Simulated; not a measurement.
**Run report: C2F5O, geometry relaxation**

C2F5O, multiplicity 2, computed with wB97X-V/def2-SVP, UKS.

Figures and captions count atoms from 1; the log counts them from 0 in places.

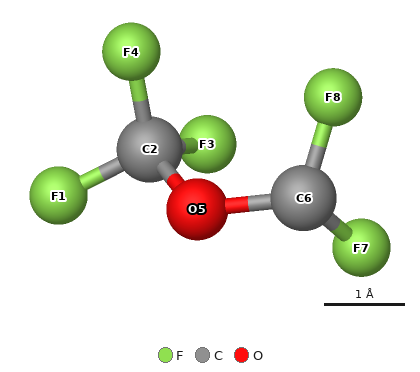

The structure as given in the input (ball-and-stick view, seen at a tilt; atoms are numbered from 1 in the order of the input).

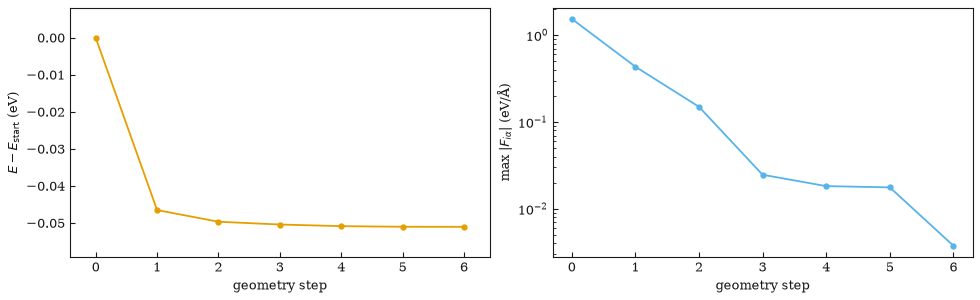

Progress of the relaxation, step by step (the first geometry is step 0 here and step 1 in the log).

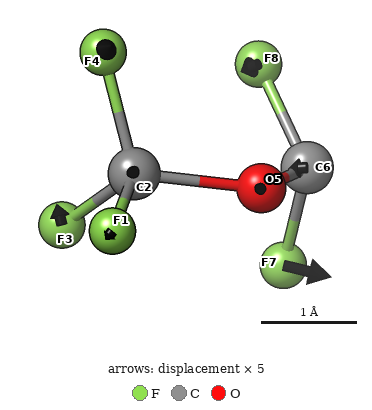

The starting structure with the displacements as black arrows, magnified 5 times (ball-and-stick view, seen at a tilt). The two geometries are laid on each other by the best rigid fit. Over 6 geometry steps the energy falls by 0.051 eV. The largest force component goes from 1.5 to 0.0038 eV/Å. The atom that moves furthest after the best rigid fit is F7 (0.11 Å). Largest moves by element: F 0.11 Å, C 0.04 Å, O 0.02 Å. Among the contacts that change: O5–C6 1.371 → 1.357 Å, C2–O5 1.371 → 1.379 Å, C6–F7 1.324 → 1.319 Å, C2–F3 1.325 → 1.330 Å. Among the angles that change: F7–C6–F8 108.3° → 110.9°, O5–C6–F7 111.4° → 113.6°. (Atoms are counted from 1 in the order of the input.)

These pictures come from the run below.

### The input
```yaml
crystal:
  periodic: [false, false, false]
  atoms:
    - {symbol: F, position_ang: [2.076690, -0.384510, -0.999750]}
    - {symbol: C, position_ang: [0.777760, -0.429490, -0.791080]}
    - {symbol: F, position_ang: [0.159870, 0.303300, -1.706270]}
    - {symbol: F, position_ang: [0.367380, -1.682330, -0.915040]}
    - {symbol: O, position_ang: [0.570650, 0.041580, 0.479900]}
    - {symbol: C, position_ang: [-0.682950, 0.436400, 0.870810]}
    - {symbol: F, position_ang: [-0.980110, 1.637760, 0.399820]}
    - {symbol: F, position_ang: [-1.623170, -0.409820, 0.475530]}
basis:
  gaussian: {orbitals: def2-SVP}
magnetization: {spin_polarized: true, initial_magnetization: 1}
hamiltonian: {xc: {name: wB97X-V}}
relax: {}
```

Launch command:
```bash
dft run run.yaml --threads 8 --pin off --max-ram 17400MiB --events-out events.jsonl --progress --plain --runs-dir runs
```

### Log
```
The last accepted step is kept in runs//last_step.txt (removed where the run ends without a failure and the disk answers)
Functional definition: wB97X-V
  name "wB97X-V"
  parameter omega = 0.3/bohr
  parameter cx = 0.167
  parameter cx1 = 0.603
  parameter cx2 = 1.194
  parameter css0 = 0.556
  parameter css1 = -0.257
  parameter cos0 = 1.219
  parameter cos1 = -1.850
  parameter b = 6.0
  parameter c = 0.01
  exchange = spin_sum(e_x_unif_sr(omega)*poly(b97_u_x, 1 - cx, cx1, cx2)) + cx*exact_x_sr(omega) + exact_x_lr(omega)
  correlation = spin_sum(e_c_pw_same_spin*poly(b97_u_same, css0, css1))
      + integral(e_c_pw_opposite_spin*poly(b97_u_opposite, cos0, cos1)) + vv10(b, c)
1185 factors; integrals over basis functions are off by at most 2.8e-4 eV
272 factors; integrals over basis functions are off by at most 3.8e-7 eV
mean field evaluation 1: about -17678.3336 eV, gradient 4.2e1 eV
mean field evaluation 2: about -17679.2691 eV, gradient 4.1e1 eV
mean field evaluation 4: about -17684.2271 eV, gradient 1.2e0 eV
mean field evaluation 8: about -17684.2828 eV, gradient 4.2e-2 eV
mean field evaluation 16: about -17684.2828 eV, gradient 4.0e-5 eV
mean field -17684.28279328 eV, -649.8854058157 hartree, gradient 4.1e-5 eV, S^2 0.751745; 0 other end points of the search recorded, 0 dependent functions left out
the calculation of the forces begins
reference -17684.28279281 eV, -649.8854057983 hartree; 33, 32 occupied and 79, 80 virtual orbitals, 1185 factors
relax step   1: F+E_penalty+E_count = -17684.28279328 eV  Δ(F+E_penalty+E_count) = +0.000e0 eV  max|allowed force component| = 1.541e0 eV/Å  Δτ_max = 0.0000 Å  (30 SCF iters, accepted)
these checks for a lower state are left out or cut short: starts, cluster_reference, orbital_swaps, neighbouring_geometries, increment
1185 factors; integrals over basis functions are off by at most 2.8e-4 eV
272 factors; integrals over basis functions are off by at most 3.8e-7 eV
mean field -17684.32928280 eV, -649.8871142740 hartree, gradient 1.3e-5 eV, S^2 0.751769; 0 other end points of the search recorded, 0 dependent functions left out
the calculation of the forces begins
reference -17684.32928233 eV, -649.8871142567 hartree; 33, 32 occupied and 79, 80 virtual orbitals, 1185 factors
relax step   2: F+E_penalty+E_count = -17684.32928280 eV  Δ(F+E_penalty+E_count) = -4.649e-2 eV  max|allowed force component| = 4.341e-1 eV/Å  Δτ_max = 0.0501 Å  (32 SCF iters, accepted)
these checks for a lower state are left out or cut short: starts, cluster_reference, orbital_swaps, neighbouring_geometries, increment
1185 factors; integrals over basis functions are off by at most 2.8e-4 eV
272 factors; integrals over basis functions are off by at most 3.8e-7 eV
mean field evaluation 32: about -17684.3324 eV, gradient 1.7e-5 eV
mean field -17684.33243452 eV, -649.8872300975 hartree, gradient 1.7e-5 eV, S^2 0.751769; 0 other end points of the search recorded, 0 dependent functions left out
the calculation of the forces begins
reference -17684.33243405 eV, -649.8872300803 hartree; 33, 32 occupied and 79, 80 virtual orbitals, 1185 factors
relax step   3: F+E_penalty+E_count = -17684.33243452 eV  Δ(F+E_penalty+E_count) = -3.152e-3 eV  max|allowed force component| = 1.497e-1 eV/Å  Δτ_max = 0.0076 Å  (33 SCF iters, accepted)
these checks for a lower state are left out or cut short: starts, cluster_reference, orbital_swaps, neighbouring_geometries, increment
1185 factors; integrals over basis functions are off by at most 2.8e-4 eV
272 factors; integrals over basis functions are off by at most 3.8e-7 eV
mean field -17684.33318321 eV, -649.8872576114 hartree, gradient 1.7e-5 eV, S^2 0.751769; 0 other end points of the search recorded, 0 dependent functions left out
the calculation of the forces begins
reference -17684.33318274 eV, -649.8872575942 hartree; 33, 32 occupied and 79, 80 virtual orbitals, 1185 factors
relax step   4: F+E_penalty+E_count = -17684.33318321 eV  Δ(F+E_penalty+E_count) = -7.487e-4 eV  max|allowed force component| = 2.474e-2 eV/Å  Δτ_max = 0.0105 Å  (34 SCF iters, accepted)
these checks for a lower state are left out or cut short: starts, cluster_reference, orbital_swaps, neighbouring_geometries, increment
1185 factors; integrals over basis functions are off by at most 2.8e-4 eV
272 factors; integrals over basis functions are off by at most 3.8e-7 eV
mean field -17684.33362597 eV, -649.8872738827 hartree, gradient 1.6e-5 eV, S^2 0.751769; 0 other end points of the search recorded, 0 dependent functions left out
the calculation of the forces begins
reference -17684.33362551 eV, -649.8872738655 hartree; 33, 32 occupied and 79, 80 virtual orbitals, 1185 factors
relax step   5: F+E_penalty+E_count = -17684.33362597 eV  Δ(F+E_penalty+E_count) = -4.428e-4 eV  max|allowed force component| = 1.830e-2 eV/Å  Δτ_max = 0.0266 Å  (33 SCF iters, accepted)
these checks for a lower state are left out or cut short: starts, cluster_reference, orbital_swaps, neighbouring_geometries, increment
1185 factors; integrals over basis functions are off by at most 2.8e-4 eV
272 factors; integrals over basis functions are off by at most 3.8e-7 eV
mean field -17684.33379058 eV, -649.8872799317 hartree, gradient 1.6e-5 eV, S^2 0.751770; 0 other end points of the search recorded, 0 dependent functions left out
the calculation of the forces begins
reference -17684.33379011 eV, -649.8872799144 hartree; 33, 32 occupied and 79, 80 virtual orbitals, 1185 factors
relax step   6: F+E_penalty+E_count = -17684.33379058 eV  Δ(F+E_penalty+E_count) = -1.646e-4 eV  max|allowed force component| = 1.770e-2 eV/Å  Δτ_max = 0.0258 Å  (33 SCF iters, accepted)
these checks for a lower state are left out or cut short: starts, cluster_reference, orbital_swaps, neighbouring_geometries, increment
1185 factors; integrals over basis functions are off by at most 2.8e-4 eV
272 factors; integrals over basis functions are off by at most 3.8e-7 eV
mean field -17684.33380868 eV, -649.8872805970 hartree, gradient 1.4e-5 eV, S^2 0.751769; 0 other end points of the search recorded, 0 dependent functions left out
the calculation of the forces begins
reference -17684.33380821 eV, -649.8872805797 hartree; 33, 32 occupied and 79, 80 virtual orbitals, 1185 factors
relax step   7: F+E_penalty+E_count = -17684.33380868 eV  Δ(F+E_penalty+E_count) = -1.810e-5 eV  max|allowed force component| = 3.769e-3 eV/Å  Δτ_max = 0.0018 Å  (25 SCF iters, accepted)
1185 factors; integrals over basis functions are off by at most 2.8e-4 eV
272 factors; integrals over basis functions are off by at most 3.8e-7 eV
mean field evaluation 64: about -17684.2570 eV, gradient 2.1e0 eV
mean field -17684.33380868 eV, -649.8872805970 hartree, gradient 1.4e-5 eV, S^2 0.751769; 1 other end points of the search recorded, 0 dependent functions left out
the calculation of the forces begins
reference -17684.33380821 eV, -649.8872805797 hartree; 33, 32 occupied and 79, 80 virtual orbitals, 1185 factors
Total energy: -17684.33380821 eV, -649.8872805797 hartree
Atom 0 at     2.085800    -0.370200    -1.017045 Å, force     0.000124     0.000311    -0.000038 eV/Å
Atom 1 at     0.789898    -0.446252    -0.794922 Å, force    -0.000977    -0.000636    -0.000161 eV/Å
Atom 2 at     0.136554     0.262743    -1.711048 Å, force    -0.000484     0.001221    -0.002743 eV/Å
Atom 3 at     0.405131    -1.711022    -0.891812 Å, force    -0.000908    -0.000263     0.000911 eV/Å
Atom 4 at     0.559485     0.050989     0.470621 Å, force     0.003769     0.003010     0.003562 eV/Å
Atom 5 at    -0.690917     0.436103     0.829039 Å, force    -0.001462    -0.003644    -0.001142 eV/Å
Atom 6 at    -0.976895     1.679929     0.496410 Å, force     0.000964    -0.001524    -0.000488 eV/Å
Atom 7 at    -1.642935    -0.389401     0.432678 Å, force    -0.001026     0.001524     0.000099 eV/Å
Dipole moment:    -0.012121    -0.002705     0.040599 e Å
```

### Trajectory as extended XYZ (Å, eV, eV/Å), 7 frames, from step=1 to step=7
```
8
Properties=species:S:1:pos:R:3:forces:R:3 step=1 energy=-17684.28279
F     2.0767   -0.3845   -0.9998    0.2001   0.0064  -0.0918
C     0.7778   -0.4295   -0.7911    0.2486  -0.1859  -0.0599
F     0.1599    0.3033   -1.7063   -0.1521   0.1425  -0.0153
F     0.3674   -1.6823   -0.9150   -0.1090  -0.1475  -0.0039
O     0.5706    0.0416    0.4799   -0.4255   0.2369   0.7135
C    -0.6829    0.4364    0.8708    0.1763  -0.0495  -1.5414
F    -0.9801    1.6378    0.3998    0.0474   0.1144   0.5286
F    -1.6232   -0.4098    0.4755    0.0142  -0.1173   0.4701
8
Properties=species:S:1:pos:R:3:forces:R:3 step=2 energy=-17684.32928
F     2.0910   -0.3905   -1.0038    0.0228  -0.0171  -0.0300
C     0.7902   -0.4366   -0.7962    0.2059  -0.1329  -0.0920
F     0.1688    0.2964   -1.7117   -0.0870   0.0843  -0.0251
F     0.3754   -1.6902   -0.9163   -0.0227  -0.0324   0.0132
O     0.5682    0.0448    0.4720   -0.4341   0.1676   0.1551
C    -0.6868    0.4382    0.8318    0.0060   0.0671  -0.1060
F    -0.9964    1.6636    0.4395    0.1099  -0.2121   0.0675
F    -1.6444   -0.4129    0.4986    0.1992   0.0756   0.0173
8
Properties=species:S:1:pos:R:3:forces:R:3 step=3 energy=-17684.33244
F     2.0911   -0.3903   -1.0049   -0.0269  -0.0100  -0.0036
C     0.7906   -0.4374   -0.7960    0.1072  -0.0775  -0.0412
F     0.1653    0.2959   -1.7105   -0.0379   0.0422  -0.0111
F     0.3754   -1.6915   -0.9140    0.0062   0.0017   0.0132
O     0.5639    0.0475    0.4733   -0.1497   0.0575   0.0382
C    -0.6869    0.4385    0.8310   -0.0133   0.0464  -0.0254
F    -0.9937    1.6631    0.4425    0.0432  -0.0826   0.0318
F    -1.6396   -0.4130    0.4926    0.0712   0.0223  -0.0018
8
Properties=species:S:1:pos:R:3:forces:R:3 step=4 energy=-17684.33318
F     2.0896   -0.3875   -1.0064    0.0113  -0.0029  -0.0067
C     0.7910   -0.4395   -0.7960   -0.0045   0.0032  -0.0149
F     0.1598    0.2921   -1.7106    0.0024  -0.0086   0.0157
F     0.3801   -1.6946   -0.9100    0.0024  -0.0074   0.0014
O     0.5613    0.0488    0.4731   -0.0057   0.0038  -0.0041
C    -0.6875    0.4387    0.8305   -0.0153  -0.0109   0.0126
F    -0.9898    1.6646    0.4506   -0.0014   0.0247   0.0031
F    -1.6385   -0.4097    0.4827    0.0108  -0.0019  -0.0072
8
Properties=species:S:1:pos:R:3:forces:R:3 step=5 energy=-17684.33363
F     2.0882   -0.3787   -1.0118   -0.0041  -0.0075   0.0030
C     0.7907   -0.4435   -0.7953   -0.0070   0.0126  -0.0179
F     0.1482    0.2775   -1.7098   -0.0032  -0.0026  -0.0102
F     0.3930   -1.7036   -0.9020    0.0072   0.0028   0.0090
O     0.5599    0.0497    0.4714    0.0120   0.0013   0.0183
C    -0.6892    0.4379    0.8298   -0.0086  -0.0017  -0.0011
F    -0.9839    1.6732    0.4734    0.0077  -0.0035   0.0033
F    -1.6406   -0.3996    0.4582   -0.0038  -0.0014  -0.0044
8
Properties=species:S:1:pos:R:3:forces:R:3 step=6 energy=-17684.33379
F     2.0861   -0.3706   -1.0166   -0.0060   0.0009   0.0010
C     0.7900   -0.4464   -0.7949   -0.0056   0.0056  -0.0127
F     0.1370    0.2636   -1.7109    0.0065  -0.0066   0.0024
F     0.4050   -1.7110   -0.8929   -0.0009   0.0046   0.0038
O     0.5592    0.0506    0.4705    0.0082   0.0050   0.0104
C    -0.6908    0.4365    0.8292   -0.0137  -0.0047  -0.0113
F    -0.9773    1.6801    0.4951    0.0054  -0.0177   0.0022
F    -1.6430   -0.3900    0.4344    0.0062   0.0130   0.0042
8
Properties=species:S:1:pos:R:3:forces:R:3 step=7 energy=-17684.33381
F     2.0858   -0.3702   -1.0170    0.0001   0.0003   0.0000
C     0.7899   -0.4463   -0.7949   -0.0010  -0.0006  -0.0002
F     0.1366    0.2627   -1.7110   -0.0005   0.0012  -0.0027
F     0.4051   -1.7110   -0.8918   -0.0009  -0.0003   0.0009
O     0.5595    0.0510    0.4706    0.0038   0.0030   0.0036
C    -0.6909    0.4361    0.8290   -0.0015  -0.0036  -0.0011
F    -0.9769    1.6799    0.4964    0.0010  -0.0015  -0.0005
F    -1.6429   -0.3894    0.4327   -0.0010   0.0015   0.0001
```

### Key numbers

| quantity | value |
| --- | --- |
| outcome | converged |
| total energy | −649.887281 hartree |
| basis functions | 112 |
| largest force | 0.006 eV/Å |
| ⟨S²⟩ | 0.752 |
| SCF solution under orbital rotations | stable |
| dipole moment | 0.20 D |
| hardware | 8 threads of Arm Neoverse V2, 24 GiB of memory available, shared host |
| wall time | 30 s (CPU time 3.6 min) |
| peak memory | 0.58 GiB |
